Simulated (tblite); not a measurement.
**C5H9NOSi: geometry relaxation (part 1 of 3)**

System: C5H9NOSi.
Method: GFN2-xTB geometry optimisation, gas phase (tblite 0.8.0).

It belongs to a series of runs on one base structure; here: H on C replaced by CH=NMe.

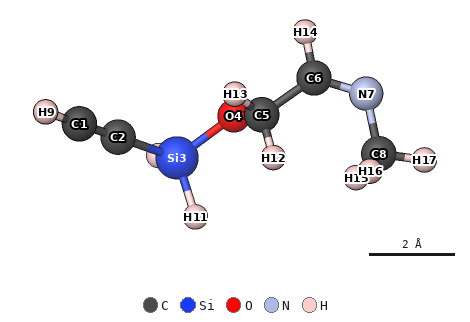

Figure 1. The input geometry (ball-and-stick view, seen at a tilt; atoms are numbered from 1 in the order of the input). Bond lengths as drawn: C–C 1.20 to 1.51 Å, C–H 1.06 to 1.11 Å, C–N 1.28 to 1.45 Å, C–O 1.40 Å, C–Si 1.87 Å, H–Si 1.48 to 1.49 Å and O–Si 1.68 Å.

**Key numbers**

```tsv
quantity	value
outcome	converged
total energy	−651.8167 eV
hardware	1 CPU thread, shared host
wall time	2.1 s
peak memory	0.18 GiB
```

**Input**
```
{"job": {"kind": "relax", "xc": "GFN2-xTB", "basis": "xTB"}, "charge": 0, "multiplicity": 1}
C      4.022000     0.622200    -0.810200
C      3.156700     0.001800    -0.250600
Si     1.838500    -0.979300     0.648300
O      0.491200    -0.039900     0.984600
C     -0.236600     0.513100    -0.080500
C     -1.454300     1.193600     0.504800
N     -2.677400     0.802300     0.470700
C     -2.979000    -0.454100    -0.182800
H      4.777700     1.177800    -1.309200
H      2.356700    -1.537100     1.913900
H      1.385100    -2.103100    -0.215300
H     -0.529200    -0.249600    -0.816600
H      0.352600     1.292600    -0.576000
H     -1.237100     2.132500     1.046800
H     -2.400000    -1.279000     0.222000
H     -2.835000    -0.385300    -1.256200
H     -4.039000    -0.696300    -0.017800
```

The first line tells a small driver script what to run in tblite; the rest is the geometry in Å.

Command:
```bash
OMP_NUM_THREADS=1 python <driver script> task.json out
```

**The program's output**
```
step      E/eV     max force
  0    -651.49298    2.023
  1    -651.54886    1.785
  2    -651.58469    0.987
  3    -651.59149    1.378
  4    -651.61425    0.373
  5    -651.62798    0.302
  6    -651.63633    0.327
  7    -651.64634    0.269
  8    -651.65460    0.241
  9    -651.66117    0.177
 10    -651.66534    0.140
 11    -651.66851    0.146
 12    -651.67144    0.166
 13    -651.67437    0.167
 14    -651.67710    0.146
 15    -651.67929    0.156
 16    -651.68092    0.120
 17    -651.68237    0.094
 18    -651.68396    0.104
 19    -651.68574    0.111
 20    -651.68762    0.113
 21    -651.68945    0.097
 22    -651.69122    0.111
 23    -651.69294    0.129
 24    -651.69439    0.098
 25    -651.69548    0.088
 26    -651.69633    0.076
 27    -651.69701    0.071
 28    -651.69758    0.069
 29    -651.69804    0.053
 30    -651.69842    0.053
 31    -651.69875    0.049
 32    -651.69900    0.038
 33    -651.69916    0.026
 34    -651.69927    0.027
 35    -651.69938    0.033
 36    -651.69952    0.032
 37    -651.69970    0.036
 38    -651.69987    0.033
 39    -651.70003    0.039
 40    -651.70019    0.038
 41    -651.70035    0.030
 42    -651.70049    0.026
 43    -651.70061    0.026
 44    -651.70075    0.038
 45    -651.70093    0.040
 46    -651.70111    0.038
 47    -651.70122    0.025
 48    -651.70128    0.021
 49    -651.70134    0.022
 50    -651.70142    0.030
 51    -651.70153    0.037
 52    -651.70167    0.032
 53    -651.70183    0.039
 54    -651.70205    0.044
 55    -651.70239    0.070
 56    -651.70284    0.089
 57    -651.70330    0.072
 58    -651.70368    0.043
 59    -651.70403    0.045
 60    -651.70454    0.073
 61    -651.70531    0.109
 62    -651.70623    0.100
 63    -651.70719    0.086
 64    -651.70831    0.096
 65    -651.70968    0.145
 66    -651.70948    0.233
 67    -651.71286    0.157
 68    -651.71486    0.106
 69    -651.71834    0.242
 70    -651.72014    0.129
 71    -651.72165    0.100
 72    -651.71990    0.396
 73    -651.72594    0.084
 74    -651.72727    0.067
 75    -651.72894    0.158
 76    -651.72972    0.093
 77    -651.73100    0.064
 78    -651.73297    0.082
 79    -651.73517    0.075
 80    -651.73625    0.102
 81    -651.73717    0.085
 82    -651.73809    0.101
 83    -651.73910    0.065
 84    -651.74008    0.061
 85    -651.74123    0.071
 86    -651.74227    0.081
 87    -651.74277    0.115
 88    -651.74389    0.124
 89    -651.74484    0.077
 90    -651.74616    0.072
 91    -651.74739    0.106
 92    -651.74880    0.086
 93    -651.74987    0.089
 94    -651.75082    0.084
 95    -651.75162    0.073
 96    -651.75264    0.090
 97    -651.75334    0.053
 98    -651.75378    0.044
 99    -651.75413    0.046
100    -651.75444    0.046
101    -651.75493    0.069
102    -651.75546    0.063
103    -651.75576    0.048
104    -651.75597    0.038
105    -651.75610    0.067
106    -651.75637    0.049
107    -651.75688    0.061
108    -651.75791    0.057
109    -651.75868    0.083
110    -651.75960    0.103
111    -651.76054    0.136
112    -651.76127    0.101
113    -651.76177    0.238
114    -651.76446    0.125
115    -651.76633    0.080
116    -651.76819    0.157
117    -651.76926    0.124
118    -651.77081    0.105
119    -651.77239    0.092
120    -651.77449    0.091
121    -651.77914    0.280
122    -651.78164    0.374
123    -651.78722    0.188
124    -651.79040    0.444
125    -651.79451    0.220
126    -651.79756    0.291
127    -651.79770    0.394
128    -651.80366    0.308
129    -651.80504    0.148
130    -651.80666    0.114
131    -651.80861    0.077
132    -651.80904    0.207
133    -651.80937    0.069
134    -651.80968    0.050
135    -651.81006    0.082
136    -651.81041    0.080
137    -651.81068    0.046
138    -651.81102    0.043
139    -651.81141    0.058
140    -651.81185    0.092
141    -651.81231    0.075
142    -651.81280    0.073
143    -651.81326    0.053
144    -651.81366    0.048
145    -651.81400    0.056
146    -651.81430    0.055
147    -651.81456    0.042
148    -651.81479    0.041
149    -651.81493    0.035
150    -651.81510    0.036
151    -651.81525    0.036
152    -651.81537    0.034
153    -651.81547    0.033
154    -651.81555    0.031
155    -651.81560    0.020
156    -651.81566    0.015
157    -651.81571    0.015
158    -651.81576    0.018
159    -651.81581    0.020
160    -651.81586    0.020
161    -651.81592    0.023
162    -651.81600    0.021
163    -651.81610    0.021
164    -651.81619    0.018
165    -651.81626    0.018
166    -651.81631    0.023
167    -651.81638    0.018
168    -651.81647    0.022
169    -651.81657    0.019
170    -651.81664    0.015
171    -651.81667    0.011
172    -651.81668    0.011
173    -651.81669    0.007
```

**Trajectory as extended XYZ (Å, eV, eV/Å), 28 of the 174 frames kept, from step=0 to step=173**
```
17
Properties=species:S:1:pos:R:3:forces:R:3 step=0 energy=-651.49298
C     4.0220    0.6222   -0.8102    0.1720   0.1750  -0.1470
C     3.1567    0.0018   -0.2506   -0.2900  -0.1970   0.1870
Si    1.8385   -0.9793    0.6483   -0.3880   0.0180   0.1950
O     0.4912   -0.0399    0.9846    1.1420  -0.7390  -0.4190
C    -0.2366    0.5131   -0.0805   -0.4520   0.3220   0.2650
C    -1.4543    1.1936    0.5048   -1.6670  -0.0500   0.2330
N    -2.6774    0.8023    0.4707    2.0080   0.2300  -0.0920
C    -2.9790   -0.4541   -0.1828   -0.6870   0.1060   0.2470
H     4.7777    1.1778   -1.3092   -0.2510  -0.1950   0.1700
H     2.3567   -1.5371    1.9139   -0.2990   0.4330  -0.2070
H     1.3851   -2.1031   -0.2153    0.1310   0.2890   0.0220
H    -0.5292   -0.2496   -0.8166    0.1710   0.0870   0.1280
H     0.3526    1.2926   -0.5760    0.1400  -0.0730  -0.1410
H    -1.2371    2.1325    1.0468   -0.2780  -0.5830  -0.3080
H    -2.4000   -1.2790    0.2220    0.2190  -0.0770  -0.0150
H    -2.8350   -0.3853   -1.2562    0.1360  -0.0110  -0.1930
H    -4.0390   -0.6963   -0.0178    0.1930   0.2640   0.0750
17
Properties=species:S:1:pos:R:3:forces:R:3 step=6 energy=-651.63633
C     4.0039    0.6153   -0.8032    0.2290   0.1680  -0.1620
C     3.1469   -0.0103   -0.2429   -0.1040  -0.1760   0.0740
Si    1.8471   -0.9961    0.6349   -0.0550  -0.0200  -0.0060
O     0.5456   -0.0660    0.9426    0.0400   0.0380   0.1610
C    -0.2330    0.5243   -0.0632    0.0120   0.0040  -0.0430
C    -1.4635    1.1808    0.5171    0.2350   0.1180   0.0950
N    -2.6497    0.7864    0.4645   -0.1300  -0.0920  -0.0170
C    -2.9906   -0.4557   -0.1799   -0.0120   0.0170   0.0190
H     4.7573    1.1628   -1.2957   -0.0330   0.0040   0.0160
H     2.3192   -1.4816    1.9141   -0.0950   0.1470   0.2070
H     1.4024   -2.0839   -0.2292    0.0470  -0.1740  -0.2360
H    -0.5160   -0.2330   -0.7968   -0.0380  -0.0960  -0.1150
H     0.3600    1.2843   -0.5834    0.0510   0.1110  -0.0270
H    -1.2731    2.1115    1.0398   -0.0750   0.0030   0.0550
H    -2.3908   -1.2789    0.2115   -0.0320  -0.0890  -0.0200
H    -2.8277   -0.3890   -1.2574   -0.0450  -0.0230  -0.0350
H    -4.0449   -0.6591    0.0030    0.0070   0.0610   0.0360
17
Properties=species:S:1:pos:R:3:forces:R:3 step=13 energy=-651.67437
C     4.0027    0.6105   -0.8083    0.0600   0.0110  -0.0340
C     3.1661   -0.0519   -0.2529   -0.0160  -0.0620   0.0250
Si    1.8422   -1.0252    0.6254    0.1170   0.1030  -0.0600
O     0.5636   -0.0627    0.9320    0.0110  -0.0500   0.0130
C    -0.2192    0.5342   -0.0658    0.0390  -0.0030  -0.0430
C    -1.4473    1.1817    0.5256   -0.0020  -0.0330   0.0690
N    -2.6292    0.7702    0.4714   -0.0870  -0.0040   0.0090
C    -2.9908   -0.4595   -0.1794   -0.0630  -0.0210   0.0070
H     4.7502    1.1754   -1.2953   -0.0990  -0.0510   0.0530
H     2.2463   -1.3933    1.9725   -0.0750   0.0100  -0.0190
H     1.4484   -2.1106   -0.2920    0.0530   0.0270   0.0870
H    -0.5069   -0.2253   -0.7998   -0.0390   0.0150  -0.0740
H     0.3715    1.2988   -0.5826    0.0530   0.0750  -0.0370
H    -1.2906    2.1077    1.0687    0.0630  -0.0300  -0.0030
H    -2.4157   -1.3089    0.1954    0.0190  -0.0100  -0.0030
H    -2.8516   -0.3983   -1.2612    0.0090   0.0270  -0.0040
H    -4.0468   -0.6308    0.0221   -0.0430  -0.0050   0.0140
17
Properties=species:S:1:pos:R:3:forces:R:3 step=19 energy=-651.68574
C     4.0129    0.5994   -0.8139   -0.0020   0.0120   0.0070
C     3.1906   -0.0793   -0.2579    0.0020   0.0580   0.0380
Si    1.8535   -1.0156    0.6264    0.0100  -0.0380  -0.0200
O     0.5619   -0.0684    0.9114   -0.0070  -0.0030  -0.1110
C    -0.2146    0.5407   -0.0842   -0.0260   0.0050  -0.0300
C    -1.4436    1.1668    0.5359   -0.0470   0.0090  -0.0920
N    -2.6290    0.7596    0.4870    0.0510  -0.0170   0.0630
C    -3.0065   -0.4620   -0.1751    0.0090   0.0130   0.0050
H     4.7407    1.1859   -1.2977    0.0190  -0.0190  -0.0210
H     2.1890   -1.3598    1.9932    0.0300  -0.0180   0.0620
H     1.4950   -2.1189   -0.2766    0.0020  -0.0360   0.0320
H    -0.5104   -0.2045   -0.8348    0.0660   0.0660   0.0070
H     0.3814    1.3212   -0.5820   -0.0810  -0.0550   0.0180
H    -1.2667    2.0862    1.0846   -0.0330  -0.0430   0.0290
H    -2.4302   -1.3181    0.1861   -0.0170   0.0190  -0.0030
H    -2.8668   -0.3893   -1.2570   -0.0240   0.0200   0.0150
H    -4.0643   -0.6318    0.0304    0.0480   0.0290   0.0010
17
Properties=species:S:1:pos:R:3:forces:R:3 step=26 energy=-651.69633
C     4.0244    0.5983   -0.8146   -0.0210  -0.0040   0.0270
C     3.2128   -0.0721   -0.2329   -0.0060   0.0100   0.0160
Si    1.8705   -1.0186    0.6354   -0.0750  -0.0080  -0.0100
O     0.5580   -0.0838    0.8545   -0.0320   0.0310  -0.0220
C    -0.2201    0.5488   -0.1247    0.0010   0.0130  -0.0070
C    -1.4447    1.1530    0.5327    0.0410  -0.0350   0.0290
N    -2.6275    0.7391    0.5247    0.0640  -0.0030  -0.0300
C    -3.0198   -0.4593   -0.1666   -0.0150  -0.0010  -0.0010
H     4.7444    1.1812   -1.3140    0.0220  -0.0140  -0.0100
H     2.1506   -1.3353    2.0263    0.0380   0.0230  -0.0260
H     1.5462   -2.1581   -0.2364    0.0390  -0.0070   0.0130
H    -0.4988   -0.1721   -0.9032   -0.0280   0.0290   0.0290
H     0.3657    1.3511   -0.5950   -0.0080  -0.0170   0.0000
H    -1.2563    2.0468    1.1172    0.0160   0.0070   0.0020
H    -2.4469   -1.3250    0.1752   -0.0200  -0.0010  -0.0300
H    -2.8898   -0.3611   -1.2474    0.0020  -0.0030   0.0130
H    -4.0757   -0.6209    0.0446   -0.0180  -0.0220   0.0060
17
Properties=species:S:1:pos:R:3:forces:R:3 step=32 energy=-651.69900
C     4.0240    0.5983   -0.8072    0.0070  -0.0080  -0.0030
C     3.2138   -0.0675   -0.2187   -0.0110   0.0030  -0.0190
Si    1.8664   -1.0179    0.6345    0.0050  -0.0130   0.0180
O     0.5521   -0.0855    0.8346    0.0000  -0.0110   0.0150
C    -0.2214    0.5563   -0.1392   -0.0070  -0.0030  -0.0020
C    -1.4384    1.1476    0.5363   -0.0150   0.0080   0.0110
N    -2.6189    0.7289    0.5362   -0.0310   0.0000   0.0090
C    -3.0260   -0.4586   -0.1649    0.0070  -0.0070  -0.0030
H     4.7471    1.1682   -1.3168    0.0210   0.0050   0.0070
H     2.1495   -1.3148    2.0285    0.0150   0.0140   0.0010
H     1.5770   -2.1773   -0.2219    0.0060   0.0080  -0.0010
H    -0.5078   -0.1550   -0.9211   -0.0240  -0.0220  -0.0190
H     0.3623    1.3611   -0.6043    0.0230   0.0080  -0.0070
H    -1.2453    2.0337    1.1311    0.0020   0.0060   0.0070
H    -2.4592   -1.3332    0.1615    0.0130  -0.0140  -0.0040
H    -2.9007   -0.3525   -1.2450   -0.0090   0.0100  -0.0100
H    -4.0814   -0.6198    0.0523   -0.0030   0.0160   0.0020
17
Properties=species:S:1:pos:R:3:forces:R:3 step=38 energy=-651.69987
C     4.0281    0.5951   -0.8068    0.0080   0.0050  -0.0040
C     3.2069   -0.0635   -0.2255    0.0060   0.0010  -0.0030
Si    1.8659   -1.0162    0.6370    0.0220   0.0190  -0.0150
O     0.5458   -0.0905    0.8310   -0.0030  -0.0210   0.0190
C    -0.2262    0.5556   -0.1424    0.0090  -0.0150   0.0130
C    -1.4409    1.1476    0.5392    0.0120   0.0020  -0.0150
N    -2.6207    0.7264    0.5406    0.0100   0.0010   0.0040
C    -3.0269   -0.4592   -0.1657   -0.0070   0.0200   0.0000
H     4.7574    1.1634   -1.3108    0.0010  -0.0100   0.0100
H     2.1628   -1.3038    2.0306   -0.0060   0.0180  -0.0090
H     1.5862   -2.1782   -0.2178   -0.0050  -0.0110   0.0020
H    -0.5195   -0.1546   -0.9244    0.0040   0.0030   0.0030
H     0.3654    1.3565   -0.6064   -0.0240  -0.0050  -0.0020
H    -1.2439    2.0320    1.1363   -0.0150  -0.0120  -0.0020
H    -2.4581   -1.3366    0.1531   -0.0160   0.0210  -0.0080
H    -2.9072   -0.3457   -1.2460    0.0000   0.0060   0.0020
H    -4.0825   -0.6162    0.0539    0.0050  -0.0210   0.0040
17
Properties=species:S:1:pos:R:3:forces:R:3 step=45 energy=-651.70093
C     4.0395    0.5936   -0.8080    0.0100   0.0060   0.0010
C     3.2050   -0.0571   -0.2368    0.0050  -0.0010   0.0050
Si    1.8704   -1.0125    0.6333    0.0080   0.0280  -0.0150
O     0.5372   -0.1061    0.8299    0.0080   0.0170  -0.0350
C    -0.2315    0.5471   -0.1419   -0.0170   0.0040   0.0000
C    -1.4426    1.1434    0.5427   -0.0060  -0.0050   0.0050
N    -2.6240    0.7264    0.5459    0.0030  -0.0020  -0.0150
C    -3.0332   -0.4534   -0.1677   -0.0080  -0.0060   0.0020
H     4.7800    1.1565   -1.3019   -0.0110  -0.0110   0.0040
H     2.1746   -1.2745    2.0293    0.0060  -0.0060   0.0120
H     1.5991   -2.1853   -0.2083    0.0000  -0.0140  -0.0030
H    -0.5305   -0.1573   -0.9276    0.0140  -0.0030   0.0260
H     0.3604    1.3479   -0.6068   -0.0090  -0.0190   0.0210
H    -1.2448    2.0246    1.1437    0.0120  -0.0060  -0.0030
H    -2.4613   -1.3327    0.1384    0.0110   0.0060  -0.0050
H    -2.9196   -0.3286   -1.2476   -0.0180   0.0020   0.0090
H    -4.0856   -0.6200    0.0592   -0.0060   0.0080  -0.0080
17
Properties=species:S:1:pos:R:3:forces:R:3 step=51 energy=-651.70153
C     4.0497    0.5938   -0.8066   -0.0020  -0.0060   0.0010
C     3.2091   -0.0531   -0.2405    0.0100  -0.0010   0.0000
Si    1.8765   -1.0079    0.6300   -0.0120  -0.0300   0.0180
O     0.5380   -0.1104    0.8236    0.0070   0.0080   0.0150
C    -0.2373    0.5415   -0.1422    0.0070   0.0010   0.0030
C    -1.4452    1.1385    0.5458   -0.0090  -0.0090   0.0080
N    -2.6285    0.7272    0.5470   -0.0100   0.0060   0.0020
C    -3.0406   -0.4500   -0.1688   -0.0030   0.0010  -0.0130
H     4.7936    1.1511   -1.2994    0.0160   0.0150  -0.0120
H     2.1817   -1.2579    2.0291    0.0040  -0.0060  -0.0040
H     1.6105   -2.1927   -0.1996    0.0090   0.0190   0.0050
H    -0.5356   -0.1636   -0.9265   -0.0020  -0.0010   0.0010
H     0.3523    1.3442   -0.6041   -0.0010   0.0040  -0.0240
H    -1.2412    2.0166    1.1490   -0.0010   0.0000   0.0020
H    -2.4609   -1.3280    0.1260   -0.0100  -0.0040  -0.0030
H    -2.9373   -0.3169   -1.2479   -0.0030   0.0050  -0.0210
H    -4.0917   -0.6202    0.0610    0.0000   0.0000   0.0210
17
Properties=species:S:1:pos:R:3:forces:R:3 step=58 energy=-651.70368
C     4.0921    0.5883   -0.8047   -0.0120   0.0050  -0.0150
C     3.2368   -0.0503   -0.2510    0.0120   0.0070   0.0230
Si    1.9054   -0.9956    0.6351    0.0030   0.0260  -0.0080
O     0.5634   -0.1009    0.8234    0.0040   0.0190   0.0100
C    -0.2494    0.5197   -0.1317    0.0050  -0.0120  -0.0140
C    -1.4551    1.1171    0.5611    0.0140   0.0170  -0.0240
N    -2.6476    0.7342    0.5364    0.0110  -0.0040   0.0060
C    -3.0756   -0.4325   -0.1878    0.0020  -0.0010   0.0220
H     4.8410    1.1422   -1.2958   -0.0030  -0.0080   0.0030
H     2.2244   -1.2262    2.0351   -0.0130   0.0020  -0.0090
H     1.6547   -2.1943   -0.1777   -0.0180   0.0120   0.0030
H    -0.5529   -0.2015   -0.8981   -0.0030  -0.0380  -0.0070
H     0.3067    1.3287   -0.6257    0.0300  -0.0190   0.0040
H    -1.2399    1.9876    1.1716   -0.0160  -0.0060   0.0200
H    -2.4750   -1.3094    0.0650   -0.0050  -0.0240  -0.0320
H    -3.0233   -0.2762   -1.2685   -0.0050   0.0240   0.0350
H    -4.1127   -0.6189    0.0890   -0.0060   0.0010  -0.0150
17
Properties=species:S:1:pos:R:3:forces:R:3 step=64 energy=-651.70831
C     4.1588    0.5832   -0.8160    0.0310   0.0160   0.0300
C     3.2978   -0.0375   -0.2508   -0.0360   0.0270  -0.0110
Si    1.9533   -0.9575    0.6426    0.0150   0.0400   0.0000
O     0.6084   -0.0660    0.8313   -0.0260  -0.0300  -0.0100
C    -0.2655    0.4733   -0.1196    0.0040   0.0190   0.0080
C    -1.4665    1.0832    0.5751    0.0130  -0.0490   0.0430
N    -2.6696    0.7369    0.5261    0.0160  -0.0790   0.0420
C    -3.1381   -0.4028   -0.2137    0.0030   0.0000  -0.0310
H     4.9293    1.1228   -1.2902   -0.0330  -0.0200  -0.0210
H     2.2897   -1.1651    2.0396   -0.0150   0.0070   0.0550
H     1.7130   -2.1766   -0.1393   -0.0490   0.0050  -0.0260
H    -0.5765   -0.2968   -0.8368    0.0340   0.0120   0.0460
H     0.2515    1.2703   -0.6729   -0.0210  -0.0080  -0.0390
H    -1.2489    1.9285    1.2213    0.0690  -0.0120  -0.0660
H    -2.5142   -1.2922   -0.0752   -0.0240   0.0590  -0.0070
H    -3.1803   -0.1757   -1.2817   -0.0220   0.0080   0.0150
H    -4.1493   -0.6159    0.1361    0.0400   0.0060  -0.0280
17
Properties=species:S:1:pos:R:3:forces:R:3 step=70 energy=-651.72014
C     4.2427    0.5855   -0.8183   -0.0290  -0.0150   0.0460
C     3.3607    0.0009   -0.2465   -0.0490   0.0180  -0.0230
Si    2.0091   -0.8970    0.6584   -0.0480  -0.0980   0.0680
O     0.6499   -0.0259    0.8418    0.0640   0.0370  -0.0120
C    -0.2767    0.4140   -0.1090   -0.0010  -0.0560  -0.0010
C    -1.4687    1.0203    0.5965   -0.0100   0.0040  -0.0110
N    -2.6807    0.7077    0.5422   -0.0090   0.0860  -0.0140
C    -3.2090   -0.3654   -0.2484    0.0010  -0.0040   0.0300
H     5.0242    1.0960   -1.3041    0.0010   0.0070  -0.0290
H     2.3470   -1.0932    2.0608   -0.0130   0.0360  -0.0170
H     1.7425   -2.1336   -0.0969    0.0230   0.0750  -0.0050
H    -0.5817   -0.4213   -0.7484    0.0080  -0.0180  -0.0400
H     0.1848    1.1838   -0.7457   -0.0450  -0.0170   0.0080
H    -1.2270    1.8480    1.2553    0.0560  -0.0190   0.0290
H    -2.5741   -1.2544   -0.2593    0.0150  -0.0360  -0.0440
H    -3.3693   -0.0346   -1.2759    0.0500   0.0360  -0.0140
H    -4.1809   -0.6189    0.1733   -0.0150  -0.0340   0.0280
```

Hardware: one thread of Arm Neoverse N1. The machine was shared with other jobs.
